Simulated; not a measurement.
CH5BF2Si: several calculations on one system

### Relaxation

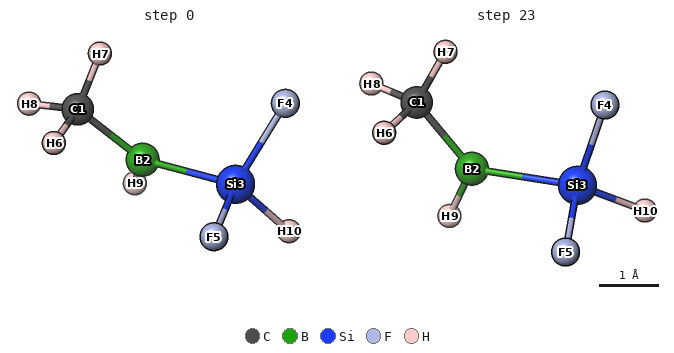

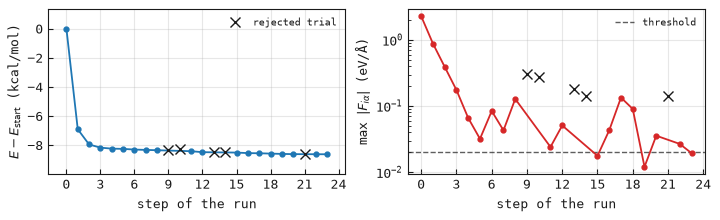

First and last geometry of a relaxation of CH5BF2Si, with the history of the run. The picture is a ball-and-stick view, seen from a free direction.

The run was meant to prepare an end point of a later path (hydrogen shift) calculation, from a guessed geometry; whether the relaxed structure still is that end point isn't judged here.

Method: UKS revPBE-D4/def2-SVP.

The input:
```yaml
crystal:
  periodic: [false, false, false]
  atoms:
    - { symbol: C, position_ang: [-1.3133, -0.6414, 0.4135] }
    - { symbol: B, position_ang: [0.1277, -0.1695, 0.7207] }
    - { symbol: Si, position_ang: [1.2051, 0.6217, -0.679] }
    - { symbol: F, position_ang: [1.4674, -0.4578, -1.9469] }
    - { symbol: F, position_ang: [0.5184, 2.0323, -1.2377] }
    - { symbol: H, position_ang: [-1.9415, 0.3063, 0.0709] }
    - { symbol: H, position_ang: [-1.3375, -1.3575, -0.3997] }
    - { symbol: H, position_ang: [-1.7911, -1.0058, 1.3062] }
    - { symbol: H, position_ang: [0.5787, -0.3072, 1.8474] }
    - { symbol: H, position_ang: [2.5692, 0.9278, -0.0925] }
magnetization:
  spin_polarized: true
basis:
  gaussian: { orbitals: def2-SVP }
hamiltonian:
  xc: revpbe
  dispersion: d4
relax:
  f_tol: 0.02
  max_steps: 50
```

Run as
```bash
dft run input.yaml --threads 2 --pin off --max-ram 3072MiB --backend cpu --events-out ev --progress --plain --runs-dir out
```

Did the run converge, and what did it change?

It converged. H9 moves most after the best rigid fit: 0.78 Å. Largest moves by element: H 0.78 Å, F 0.45 Å, B 0.22 Å, C 0.15 Å, Si 0.11 Å. Among the contacts that change: B2–Si3 1.935 → 2.029 Å, C1–H6 1.187 → 1.124 Å, Si3–F4 1.686 → 1.647 Å, C1–H7 1.084 → 1.108 Å. Among the angles between lasting bonds that change: B2–Si3–H10 107.7° → 118.9°, B2–C1–H6 107.9° → 101.1°, B2–C1–H8 110.6° → 115.8°. Among other motions, groups turn about B2–Si3 by about 40°, C1–B2 by about 30°. After 18 accepted moves (23 points after the start) the energy has fallen by 8.62 kcal/mol. Largest force component: 2.3 eV/Å at the start, 0.019 eV/Å at the end. The line search rejected the trial steps at points 9, 10, 13, 14, 21 of the run, counted from 0. The forces were under the threshold at step 15 (counted from 0), but the run went on from there.

| step | E − E(0), kcal/mol | largest force component, eV/Å | note |
| --- | --- | --- | --- |
| 0 | 0.00 | 2.2784 |  |
| 1 | -6.90 | 0.8791 |  |
| 2 | -7.95 | 0.3911 |  |
| 3 | -8.16 | 0.1746 |  |
| 4 | -8.23 | 0.0659 |  |
| 5 | -8.25 | 0.0320 |  |
| 6 | -8.29 | 0.0841 |  |
| 7 | -8.32 | 0.0430 |  |
| 8 | -8.34 | 0.1281 |  |
| 9 | -8.34 | 0.3036 | rejected |
| 10 | -8.28 | 0.2784 | rejected |
| 11 | -8.41 | 0.0241 |  |
| 12 | -8.47 | 0.0509 |  |
| 13 | -8.47 | 0.1798 | rejected |
| 14 | -8.46 | 0.1417 | rejected |
| 15 | -8.50 | 0.0177 |  |
| 16 | -8.54 | 0.0431 |  |
| 17 | -8.55 | 0.1344 |  |
| 18 | -8.57 | 0.0905 |  |
| 19 | -8.59 | 0.0121 |  |
| 20 | -8.61 | 0.0357 |  |
| 21 | -8.58 | 0.1421 | rejected |
| 22 | -8.62 | 0.0268 |  |
| 23 | -8.62 | 0.0194 |  |

### Relaxation

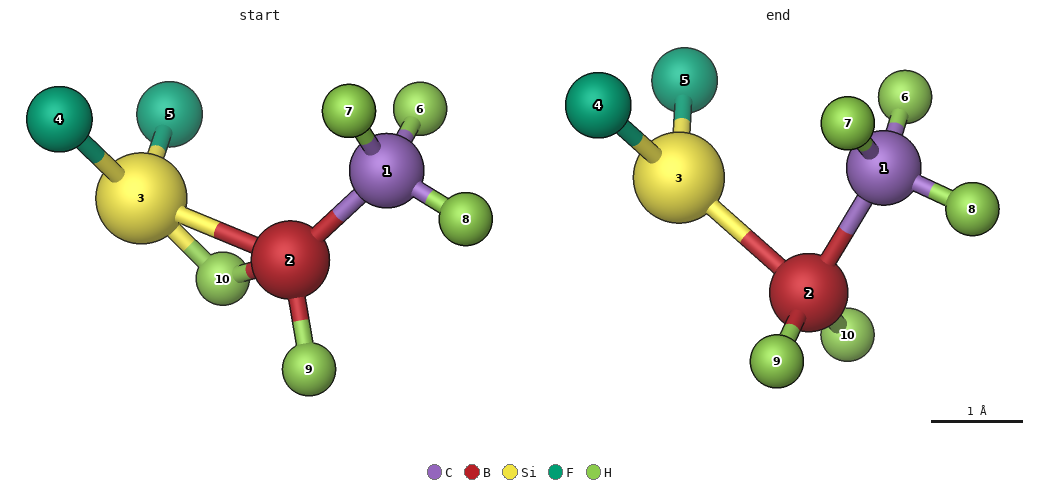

The structure of CH₅BF₂Si before (left) and after (right) a relaxation, at one scale.

A ball-and-stick model, seen from a free direction.

The run was meant to prepare an end point of a later path (hydrogen shift) calculation, from a guessed geometry; whether the relaxed structure still is that end point isn't judged here.

All numbers below come from an electronic-structure code, UKS revPBE-D4/def2-SVP.

Input file:
```yaml
crystal:
  periodic: [false, false, false]
  atoms:
    - { symbol: C, position_ang: [-1.3133, -0.6414, 0.4135] }
    - { symbol: B, position_ang: [0.1277, -0.1695, 0.7207] }
    - { symbol: Si, position_ang: [1.2051, 0.6217, -0.679] }
    - { symbol: F, position_ang: [1.4674, -0.4578, -1.9469] }
    - { symbol: F, position_ang: [0.5184, 2.0323, -1.2377] }
    - { symbol: H, position_ang: [-1.9415, 0.3063, 0.0709] }
    - { symbol: H, position_ang: [-1.3375, -1.3575, -0.3997] }
    - { symbol: H, position_ang: [-1.7911, -1.0058, 1.3062] }
    - { symbol: H, position_ang: [0.5787, -0.3072, 1.8474] }
    - { symbol: H, position_ang: [0.90894, 0.68401, 0.54725] }
magnetization:
  spin_polarized: true
basis:
  gaussian: { orbitals: def2-SVP }
hamiltonian:
  xc: revpbe
  dispersion: d4
relax:
  f_tol: 0.02
  max_steps: 50
output:
  orbitals: {}
```

Command:
```bash
dft run input.yaml --threads 2 --pin off --max-ram 3072MiB --backend cpu --events-out ev --progress --plain --runs-dir out
```

> Summarise the run.

The atom that moves furthest after the best rigid fit is H10 (1.37 Å). Largest moves by element: H 1.37 Å, F 0.46 Å, B 0.41 Å, Si 0.34 Å, C 0.32 Å. Among the contacts that change: Si3–H10 1.263 → 2.614 Å, C1–Si3 3.022 → 2.451 Å, C1–B2 1.547 → 1.689 Å, C1–H6 1.187 → 1.110 Å. Bonds break, among them: Si3–H10 (1.26 → 2.61 Å). Bond angles that change, for instance: Si3–B2–H10 39.0° → 108.6°, C1–B2–Si3 120.0° → 84.2°, H9–B2–H10 88.4° → 119.3°. After 17 accepted moves (18 points after the start) the energy has fallen by 109.8 kcal/mol. Largest force component: 9.7 eV/Å at the start, 0.0091 eV/Å at the end. The line search rejected the trial step at point 15 of the run, counted from 0. Cost: 59 s on 2 threads of Intel(R) Xeon(R) Platinum 8259CL CPU @ 2.50GHz (Skylake/Cascade Lake) (shared host), peak memory 0.24 GiB.

### Path

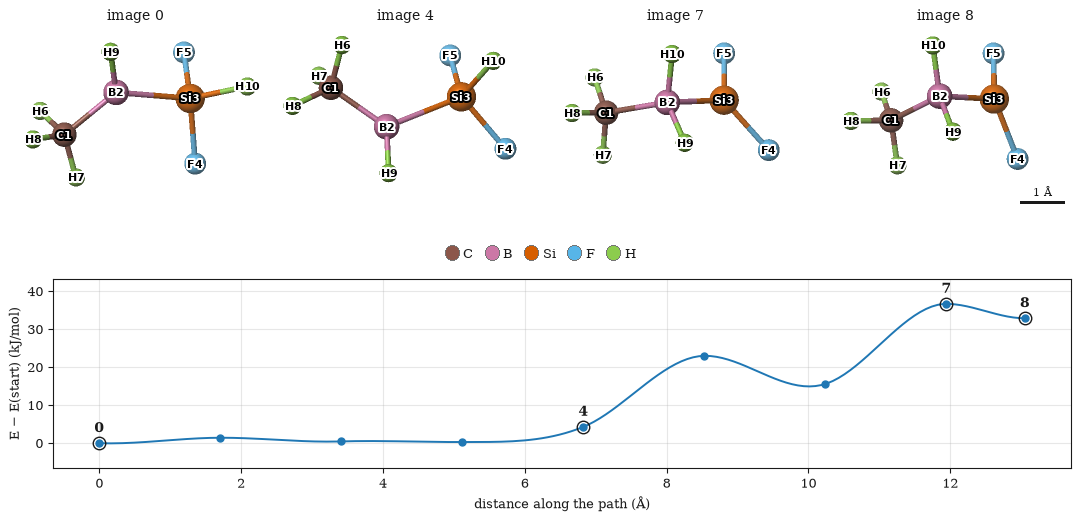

A nudged-elastic-band calculation for CH5BF2Si. Images are numbered from 0 (start) to 8 (end). Style: ball-and-stick. Shown from a free direction.

The calculation used UKS revPBE-D4/def2-SVP. Settings: 7 movable images; climbing image; force threshold 0.05 eV/Å; iteration limit 60; starting path through a guess of the saddle point.

### Describe the mechanism and the energy profile.

The path has more than one stage, and so few images may leave a stage unresolved. Breaking: Si3–H10 (1.50 → 2.55 at the top → 2.61 Å). Forming: B2–H10 (3.06 → 1.23 at the top → 1.22 Å). The energy climbs by 36.7 kJ/mol to image 7 and then falls by 3.8 kJ/mol, so the end point sits at +32.9 kJ/mol. The profile has 3 maxima (images 1, 5, 7) with a dip at image 6 (+15.6 kJ/mol), so the process runs in steps. The band converged in 19 iterations. The largest component of the band force went from 7.2 to 0.031 eV/Å. The climbing image converged on the top of the path. Its vibrational analysis gives one imaginary mode (74i cm⁻¹), as a transition state must have.
